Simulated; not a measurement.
CH9BSi: nudged elastic band (part 1 of 2)

The run: nudged elastic band of CH9BSi. Method and program: RKS PBE0/def2-SVP.

It belongs to a series of runs on one base structure; here: band between the two ends. Figures and captions count atoms from 1; the log counts them from 0 in places.

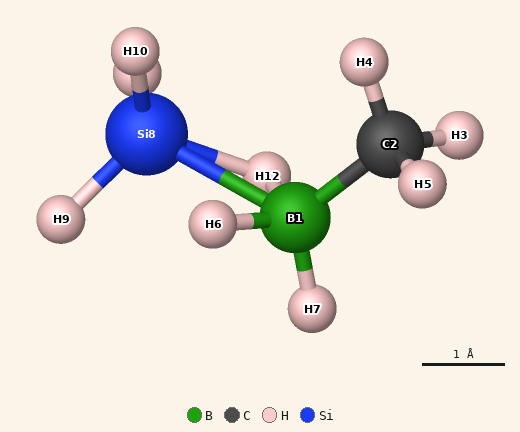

Fig. 1: The starting structure (ball-and-stick view, seen at a tilt; atoms are numbered from 1 in the order of the input). Bond lengths as drawn: B–C 1.60 Å, B–H 1.21 to 1.32 Å, B–Si 2.20 Å, C–H 1.10 Å and H–Si 1.49 to 1.64 Å.

### Results in brief

- outcome: converged
- highest image above the start: 2.820 eV
- highest image above the end: 2.323 eV
- hardware: 2 threads of Arm Neoverse V2, 24 GiB of memory available, shared host
- wall time: 8.3 min (CPU time 16 min)
- peak memory: 0.18 GiB

### Remarks

Whether the highest image is a saddle point, and of what order, was not checked.

### Input
```yaml
crystal:
  periodic: [false, false, false]
  atoms:
    - { symbol: B, position_ang: [-0.414834, -0.307227, 0.672998] }
    - { symbol: C, position_ang: [0.216949, 0.492265, 1.904193] }
    - { symbol: H, position_ang: [-0.551203, 0.859102, 2.601942] }
    - { symbol: H, position_ang: [0.946275, -0.090731, 2.488633] }
    - { symbol: H, position_ang: [0.748268, 1.378312, 1.521436] }
    - { symbol: H, position_ang: [0.423742, -0.811085, -0.095661] }
    - { symbol: H, position_ang: [-1.271969, 0.183398, -0.033623] }
    - { symbol: Si, position_ang: [-0.19525, -2.491509, 0.666842] }
    - { symbol: H, position_ang: [-0.374693, -2.897863, -0.752403] }
    - { symbol: H, position_ang: [1.192877, -2.623824, 1.185172] }
    - { symbol: H, position_ang: [-1.04108, -3.418217, 1.496135] }
    - { symbol: H, position_ang: [-1.17658, -1.267418, 1.155836] }
basis:
  gaussian: { orbitals: def2-SVP }
hamiltonian:
  xc: pbe0
neb:
  order_check: false
  images: 7
  f_tol: 0.03
  max_iterations: 60
  spring: { min: 2.0, max: 10.0 }
  final_atoms:
    - { symbol: B, position_ang: [-0.32610537, -0.65262973, -0.17363868] }
    - { symbol: C, position_ang: [0.10875297, 0.33196425, 2.34292982] }
    - { symbol: H, position_ang: [-0.53778422, 0.4032361, 1.44197276] }
    - { symbol: H, position_ang: [1.12250059, 0.0032841, 2.08497837] }
    - { symbol: H, position_ang: [0.14644394, 1.34358339, 2.7707393] }
    - { symbol: H, position_ang: [0.6618033, -0.08562492, -0.57675951] }
    - { symbol: H, position_ang: [-1.39493891, -0.11639442, -0.36212071] }
    - { symbol: Si, position_ang: [-0.24458907, -2.56458119, 0.46124215] }
    - { symbol: H, position_ang: [-0.38112838, -3.43879309, -0.75269625] }
    - { symbol: H, position_ang: [1.05166038, -2.92211847, 1.12159654] }
    - { symbol: H, position_ang: [-1.35420459, -2.93023962, 1.39890383] }
    - { symbol: H, position_ang: [-0.34990863, -0.3664834, 3.05435239] }
  initial_path:
    images:
      - { positions_ang: [[-0.414834, -0.307227, 0.672998], [0.216949, 0.492265, 1.904193], [-0.551203, 0.859102, 2.601942], [0.946275, -0.090731, 2.488633], [0.748268, 1.378312, 1.521436], [0.423742, -0.811085, -0.095661], [-1.271969, 0.183398, -0.033623], [-0.19525, -2.491509, 0.666842], [-0.374693, -2.897863, -0.752403], [1.192877, -2.623824, 1.185172], [-1.04108, -3.418217, 1.496135], [-1.17658, -1.267418, 1.155836]] }
      - { positions_ang: [[-0.34864144, -0.24486708, 0.49132996], [0.16984142, 0.38281108, 1.89936598], [-0.64189141, 0.57341975, 2.54244827], [0.92611214, -0.21653827, 2.42097408], [0.62012128, 1.30996149, 1.68549425], [0.52280022, -0.61814738, -0.25739955], [-1.26124762, 0.10136519, -0.16215504], [-0.20957315, -2.40390888, 0.69764939], [-0.50243068, -2.93073899, -0.60940647], [1.16899463, -2.62229098, 1.15804397], [-1.03975195, -3.09614425, 1.62762242], [-0.90183144, -1.22971868, 1.31753274]] }
      - { positions_ang: [[-0.28244888, -0.18250715, 0.30966193], [0.12273384, 0.27335716, 1.89453896], [-0.73257981, 0.28773749, 2.48295455], [0.90594929, -0.34234555, 2.35331515], [0.49197455, 1.24161098, 1.84955251], [0.62185843, -0.42520975, -0.41913811], [-1.25052624, 0.01933239, -0.29068709], [-0.2238963, -2.31630876, 0.72845677], [-0.63016835, -2.96361497, -0.46640994], [1.14511227, -2.62075797, 1.13091594], [-1.03842391, -2.7740715, 1.75910983], [-0.62708288, -1.19201937, 1.47922948]] }
      - { positions_ang: [[-0.21625633, -0.12014723, 0.12799389], [0.07562626, 0.16390324, 1.88971194], [-0.82326822, 0.00205524, 2.42346082], [0.88578643, -0.46815282, 2.28565623], [0.36382783, 1.17326047, 2.01361076], [0.72091665, -0.23227213, -0.58087666], [-1.23980486, -0.06270042, -0.41921913], [-0.23821945, -2.22870864, 0.75926416], [-0.75790603, -2.99649096, -0.3234134], [1.1212299, -2.61922495, 1.10378792], [-1.03709586, -2.45199876, 1.89059725], [-0.35233432, -1.15432005, 1.64092622]] }
      - { positions_ang: [[-0.15006377, -0.0577873, -0.05367415], [0.02851869, 0.05444932, 1.88488492], [-0.91395662, -0.28362702, 2.3639671], [0.86562357, -0.59396009, 2.21799731], [0.23568111, 1.10490996, 2.17766902], [0.81997486, -0.0393345, -0.74261522], [-1.22908349, -0.14473322, -0.54775117], [-0.2525426, -2.14110851, 0.79007155], [-0.8856437, -3.02936695, -0.18041687], [1.09734753, -2.61769194, 1.07665989], [-1.03576781, -2.12992601, 2.02208466], [-0.07758577, -1.11662073, 1.80262297]] }
      - { positions_ang: [[-0.19407417, -0.20649791, -0.08366528], [0.04857726, 0.12382805, 1.99939614], [-0.81991352, -0.11191124, 2.13346851], [0.92984282, -0.44464904, 2.18474257], [0.21337182, 1.16457832, 2.32593659], [0.78043197, -0.05090711, -0.70115129], [-1.27054734, -0.13764852, -0.50134356], [-0.25055422, -2.24697668, 0.7078642], [-0.75951487, -3.13172348, -0.32348672], [1.08592574, -2.69379857, 1.08789405], [-1.11537701, -2.33000441, 1.86628946], [-0.14566648, -0.9290864, 2.11555532]] }
      - { positions_ang: [[-0.23808457, -0.35520851, -0.11365641], [0.06863583, 0.19320679, 2.11390737], [-0.72587042, 0.05980454, 1.90296993], [0.99406208, -0.295338, 2.15148784], [0.19106252, 1.22424667, 2.47420416], [0.74088908, -0.06247971, -0.65968736], [-1.3120112, -0.13056382, -0.45493594], [-0.24856584, -2.35284485, 0.62565685], [-0.63338604, -3.23408002, -0.46655656], [1.07450396, -2.7699052, 1.09912821], [-1.1949862, -2.53008282, 1.71049425], [-0.2137472, -0.74155207, 2.42848768]] }
      - { positions_ang: [[-0.28209497, -0.50391912, -0.14364755], [0.0886944, 0.26258552, 2.22841859], [-0.63182732, 0.23152032, 1.67247134], [1.05828133, -0.14602695, 2.11823311], [0.16875323, 1.28391503, 2.62247173], [0.70134619, -0.07405232, -0.61822344], [-1.35347506, -0.12347912, -0.40852833], [-0.24657745, -2.45871302, 0.5434495], [-0.50725721, -3.33643656, -0.60962641], [1.06308217, -2.84601183, 1.11036238], [-1.27459539, -2.73016122, 1.55469904], [-0.28182792, -0.55401773, 2.74142003]] }
      - { positions_ang: [[-0.32610537, -0.65262973, -0.17363868], [0.10875297, 0.33196425, 2.34292982], [-0.53778422, 0.4032361, 1.44197276], [1.12250059, 0.0032841, 2.08497837], [0.14644394, 1.34358339, 2.7707393], [0.6618033, -0.08562492, -0.57675951], [-1.39493891, -0.11639442, -0.36212071], [-0.24458907, -2.56458119, 0.46124215], [-0.38112838, -3.43879309, -0.75269625], [1.05166038, -2.92211847, 1.12159654], [-1.35420459, -2.93023962, 1.39890383], [-0.34990863, -0.3664834, 3.05435239]] }
```

Launch command:
```bash
dft run input.yaml --threads 2 --pin off --max-ram 3072MiB --backend cpu --events-out ev --progress --plain --runs-dir out
```

### Log
```
Engine: dft, aarch64-unknown-linux-gnu
Functional definition: PBE0
  parameter a = 0.25
  parameter kappa = 0.804
  parameter beta = 0.06672455060314922
  exchange = (1 - a)*pbe_x(kappa = kappa, mu = beta*pi^2/3) + a*exact_x
  correlation = pbe_c(beta = beta)
995 factors; integrals over basis functions are off by at most 5.7e-4 eV
mean field evaluation 1: about -9722.0780 eV, gradient 4.3e1 eV
mean field evaluation 2: about -9720.0621 eV, gradient 4.9e1 eV
mean field evaluation 4: about -9726.9777 eV, gradient 7.0e-1 eV
mean field evaluation 8: about -9726.9935 eV, gradient 1.7e-2 eV
mean field -9726.99349610 eV, -357.4604177886 hartree, gradient 1.7e-5 eV, S^2 0.000000; 0 other end points of the search recorded, 0 dependent functions left out
the calculation of the forces begins
reference -9726.99352367 eV, -357.4604188020 hartree; 17, 17 occupied and 74, 74 virtual orbitals, 995 factors
995 factors; integrals over basis functions are off by at most 9.1e-4 eV
mean field evaluation 16: about -9723.0037 eV, gradient 3.6e1 eV
mean field -9726.49643388 eV, -357.4421510891 hartree, gradient 9.1e-6 eV, S^2 0.000000; 0 other end points of the search recorded, 0 dependent functions left out
[... from here on the field's lines of each further geometry are left out, up to the last ...]
NEB iter   1: max|band force component| = 2.029e1 eV/Å  barrier→ = 6.5121 eV  barrier← = 6.0151 eV  Δτ_max = 0.2000 Å  (211 SCF iters)
NEB iter   2: max|band force component| = 4.334e0 eV/Å  barrier→ = 4.0602 eV  barrier← = 3.5632 eV  Δτ_max = 0.2000 Å  (181 SCF iters)
NEB iter   3: max|band force component| = 1.720e0 eV/Å  barrier→ = 3.2310 eV  barrier← = 2.7340 eV  Δτ_max = 0.2000 Å  (182 SCF iters)
NEB iter   4: max|band force component| = 1.515e0 eV/Å  barrier→ = 3.0462 eV  barrier← = 2.5491 eV  Δτ_max = 0.1921 Å  (184 SCF iters)
NEB iter   5: max|band force component| = 1.490e0 eV/Å  barrier→ = 3.0748 eV  barrier← = 2.5778 eV  Δτ_max = 0.1989 Å  (190 SCF iters)
NEB iter   6: max|band force component| = 2.383e0 eV/Å  barrier→ = 3.1418 eV  barrier← = 2.6448 eV  Δτ_max = 0.1038 Å  (183 SCF iters)
NEB iter   7: max|band force component| = 1.635e0 eV/Å  barrier→ = 2.9437 eV  barrier← = 2.4466 eV  Δτ_max = 0.1005 Å  (182 SCF iters)
NEB iter   8: max|band force component| = 9.330e-1 eV/Å  barrier→ = 2.8321 eV  barrier← = 2.3350 eV  Δτ_max = 0.0990 Å  (182 SCF iters)
NEB iter   9: max|band force component| = 1.016e0 eV/Å  barrier→ = 2.8294 eV  barrier← = 2.3324 eV  Δτ_max = 0.0495 Å  (182 SCF iters)
NEB iter  10: max|band force component| = 6.557e-1 eV/Å  barrier→ = 2.8233 eV  barrier← = 2.3262 eV  Δτ_max = 0.0498 Å  (184 SCF iters)
NEB iter  11: max|band force component| = 6.759e-1 eV/Å  barrier→ = 2.8215 eV  barrier← = 2.3244 eV  Δτ_max = 0.0499 Å  (184 SCF iters)
NEB iter  12: max|band force component| = 9.656e-1 eV/Å  barrier→ = 2.8220 eV  barrier← = 2.3250 eV  Δτ_max = 0.0999 Å  (185 SCF iters)
NEB iter  13: max|band force component| = 1.121e0 eV/Å  barrier→ = 2.8317 eV  barrier← = 2.3346 eV  Δτ_max = 0.0492 Å  (182 SCF iters)
NEB iter  14: max|band force component| = 1.136e0 eV/Å  barrier→ = 2.8311 eV  barrier← = 2.3340 eV  Δτ_max = 0.0980 Å  (184 SCF iters)
NEB iter  15: max|band force component| = 7.670e-1 eV/Å  barrier→ = 2.8261 eV  barrier← = 2.3291 eV  Δτ_max = 0.0973 Å  (182 SCF iters)
NEB iter  16: max|band force component| = 4.568e-1 eV/Å  barrier→ = 2.8241 eV  barrier← = 2.3271 eV  CI = image 5  Δτ_max = 0.0977 Å  (163 SCF iters)
NEB iter  17: max|band force component| = 6.578e-1 eV/Å  barrier→ = 2.8256 eV  barrier← = 2.3286 eV  CI = image 5  Δτ_max = 0.0493 Å  (186 SCF iters)
NEB iter  18: max|band force component| = 4.251e-1 eV/Å  barrier→ = 2.8240 eV  barrier← = 2.3269 eV  CI = image 5  Δτ_max = 0.0494 Å  (171 SCF iters)
NEB iter  19: max|band force component| = 3.484e-1 eV/Å  barrier→ = 2.8226 eV  barrier← = 2.3256 eV  CI = image 5  Δτ_max = 0.0985 Å  (183 SCF iters)
NEB iter  20: max|band force component| = 2.972e-1 eV/Å  barrier→ = 2.8222 eV  barrier← = 2.3251 eV  CI = image 5  Δτ_max = 0.0987 Å  (176 SCF iters)
NEB iter  21: max|band force component| = 3.091e-1 eV/Å  barrier→ = 2.8217 eV  barrier← = 2.3246 eV  CI = image 5  Δτ_max = 0.0494 Å  (168 SCF iters)
NEB iter  22: max|band force component| = 3.437e-1 eV/Å  barrier→ = 2.8211 eV  barrier← = 2.3241 eV  CI = image 5  Δτ_max = 0.0493 Å  (164 SCF iters)
NEB iter  23: max|band force component| = 4.339e-1 eV/Å  barrier→ = 2.8207 eV  barrier← = 2.3237 eV  CI = image 5  Δτ_max = 0.0990 Å  (169 SCF iters)
NEB iter  24: max|band force component| = 2.904e-1 eV/Å  barrier→ = 2.8205 eV  barrier← = 2.3235 eV  CI = image 5  Δτ_max = 0.0496 Å  (167 SCF iters)
NEB iter  25: max|band force component| = 4.991e-1 eV/Å  barrier→ = 2.8204 eV  barrier← = 2.3233 eV  CI = image 5  Δτ_max = 0.0248 Å  (169 SCF iters)
NEB iter  26: max|band force component| = 2.961e-1 eV/Å  barrier→ = 2.8203 eV  barrier← = 2.3232 eV  CI = image 5  Δτ_max = 0.0492 Å  (164 SCF iters)
NEB iter  27: max|band force component| = 3.598e-1 eV/Å  barrier→ = 2.8202 eV  barrier← = 2.3232 eV  CI = image 5  Δτ_max = 0.0987 Å  (163 SCF iters)
NEB iter  28: max|band force component| = 2.405e-1 eV/Å  barrier→ = 2.8202 eV  barrier← = 2.3231 eV  CI = image 5  Δτ_max = 0.1956 Å  (172 SCF iters)
NEB iter  29: max|band force component| = 3.313e-1 eV/Å  barrier→ = 2.8202 eV  barrier← = 2.3231 eV  CI = image 5  Δτ_max = 0.0719 Å  (164 SCF iters)
NEB iter  30: max|band force component| = 2.361e-1 eV/Å  barrier→ = 2.8201 eV  barrier← = 2.3231 eV  CI = image 5  Δτ_max = 0.1947 Å  (167 SCF iters)
NEB iter  31: max|band force component| = 2.754e-1 eV/Å  barrier→ = 2.8201 eV  barrier← = 2.3230 eV  CI = image 5  Δτ_max = 0.0984 Å  (153 SCF iters)
NEB iter  32: max|band force component| = 1.576e-1 eV/Å  barrier→ = 2.8201 eV  barrier← = 2.3230 eV  CI = image 5  Δτ_max = 0.0987 Å  (155 SCF iters)
NEB iter  33: max|band force component| = 1.894e-1 eV/Å  barrier→ = 2.8201 eV  barrier← = 2.3230 eV  CI = image 5  Δτ_max = 0.0495 Å  (155 SCF iters)
NEB iter  34: max|band force component| = 1.061e-1 eV/Å  barrier→ = 2.8201 eV  barrier← = 2.3230 eV  CI = image 5  Δτ_max = 0.0990 Å  (155 SCF iters)
NEB iter  35: max|band force component| = 1.279e-1 eV/Å  barrier→ = 2.8201 eV  barrier← = 2.3230 eV  CI = image 5  Δτ_max = 0.0494 Å  (159 SCF iters)
NEB iter  36: max|band force component| = 1.504e-1 eV/Å  barrier→ = 2.8201 eV  barrier← = 2.3230 eV  CI = image 5  Δτ_max = 0.0247 Å  (153 SCF iters)
NEB iter  37: max|band force component| = 1.154e-1 eV/Å  barrier→ = 2.8201 eV  barrier← = 2.3230 eV  CI = image 5  Δτ_max = 0.0494 Å  (149 SCF iters)
NEB iter  38: max|band force component| = 1.364e-1 eV/Å  barrier→ = 2.8201 eV  barrier← = 2.3230 eV  CI = image 5  Δτ_max = 0.0988 Å  (144 SCF iters)
NEB iter  39: max|band force component| = 1.570e-1 eV/Å  barrier→ = 2.8201 eV  barrier← = 2.3230 eV  CI = image 5  Δτ_max = 0.0988 Å  (154 SCF iters)
NEB iter  40: max|band force component| = 1.628e-1 eV/Å  barrier→ = 2.8201 eV  barrier← = 2.3230 eV  CI = image 5  Δτ_max = 0.0986 Å  (148 SCF iters)
NEB iter  41: max|band force component| = 1.761e-1 eV/Å  barrier→ = 2.8201 eV  barrier← = 2.3230 eV  CI = image 5  Δτ_max = 0.0499 Å  (143 SCF iters)
NEB iter  42: max|band force component| = 1.490e-1 eV/Å  barrier→ = 2.8201 eV  barrier← = 2.3230 eV  CI = image 5  Δτ_max = 0.0493 Å  (146 SCF iters)
NEB iter  43: max|band force component| = 1.182e-1 eV/Å  barrier→ = 2.8201 eV  barrier← = 2.3230 eV  CI = image 5  Δτ_max = 0.0496 Å  (146 SCF iters)
```
